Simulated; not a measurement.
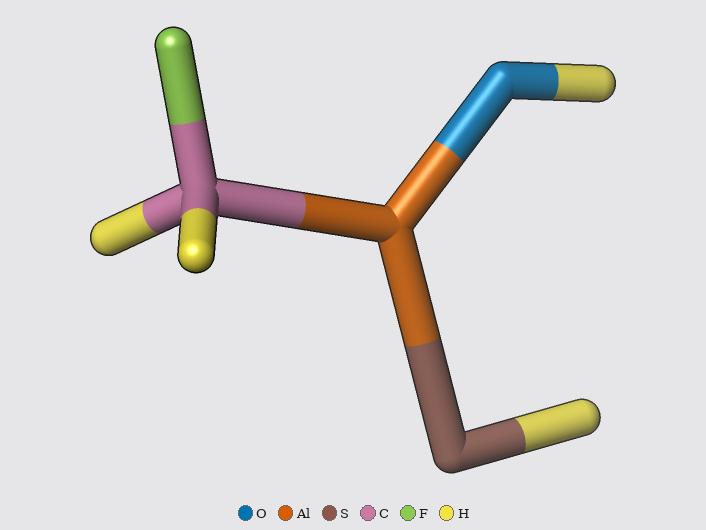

The structure as it stands in the input.

Input:

```yaml
crystal:
  periodic: [false, false, false]
  atoms:
    - {symbol: O, position_ang: [0.014660, 1.795562, -0.652966]}
    - {symbol: Al, position_ang: [0.286248, 0.237227, -0.069229]}
    - {symbol: S, position_ang: [2.285344, -0.544213, 0.363614]}
    - {symbol: C, position_ang: [-1.229762, -0.982754, 0.258825]}
    - {symbol: F, position_ang: [-2.453918, -0.396230, -0.055327]}
    - {symbol: H, position_ang: [0.678395, 2.454719, -0.842091]}
    - {symbol: H, position_ang: [2.907234, 0.590925, 0.002162]}
    - {symbol: H, position_ang: [-1.134218, -1.903047, -0.331200]}
    - {symbol: H, position_ang: [-1.265682, -1.298688, 1.309110]}
basis:
  gaussian: {orbitals: def2-SVP}
hamiltonian: {xc: {name: PBE}, dispersion: d3bjatm}
md: {timestep: 2 fs, n_steps: 20, ensemble: nvt_langevin, temperature: 1000, initial_velocities: maxwell_boltzmann, friction: 0.01, seed: 920}
```

Command:

```sh
dft run in.yaml --threads 4 --pin off --events-out ev --progress --plain --max-ram 10444MiB
```

What the program printed (its end):

```
mean field -23274.83016224 eV, -855.3342322156 hartree, gradient 2.4e-5 eV, S^2 0.000000; 1 other end points of the search recorded, 0 dependent functions left out
the calculation of the forces begins
reference -23274.83019767 eV, -855.3342335178 hartree; 28, 28 occupied and 70, 70 virtual orbitals, 1079 factors
md step    20: t =    40.00 fs  T =   726.6 K  F+E_penalty+E_count = -23275.00298080 eV  E_kin = 0.845285 eV  (28 SCF iters, 3 dispersion substeps)
Total energy: -23275.00301623 eV, -855.3405844829 hartree
Atom 0 at     0.532060     1.875588    -0.722768 Å, force     1.786004     5.886236     1.061130 eV/Å
Atom 1 at     0.226731     0.375926    -0.058501 Å, force     1.595033    -0.574101     0.012849 eV/Å
Atom 2 at     2.196558    -0.567385     0.452064 Å, force    -0.376573     0.236516     0.245311 eV/Å
Atom 3 at    -1.230701    -0.842885     0.026858 Å, force    -1.290426     0.445531     1.814006 eV/Å
Atom 4 at    -2.553073    -0.397686    -0.132868 Å, force     0.315502    -0.216954    -0.641087 eV/Å
Atom 5 at     1.013145     2.854951    -0.375294 Å, force    -2.198703    -4.505005    -1.538779 eV/Å
Atom 6 at     2.556457     0.754917     0.484471 Å, force     0.248683    -0.269941    -0.061218 eV/Å
Atom 7 at    -0.953161    -1.715524    -0.610206 Å, force    -0.399491    -0.267588     0.392170 eV/Å
Atom 8 at    -1.178264    -1.025097     1.175717 Å, force     0.319972    -0.734694    -1.284383 eV/Å
Dipole moment:     0.102607     0.381414     0.195634 e Å
```

Self-consistency was reached.

Cost: the run behind this (9 atoms in its input) took 16 s of wall time on 4 threads of Intel Xeon at 2.6 GHz. The host was shared, and the program was a development build.
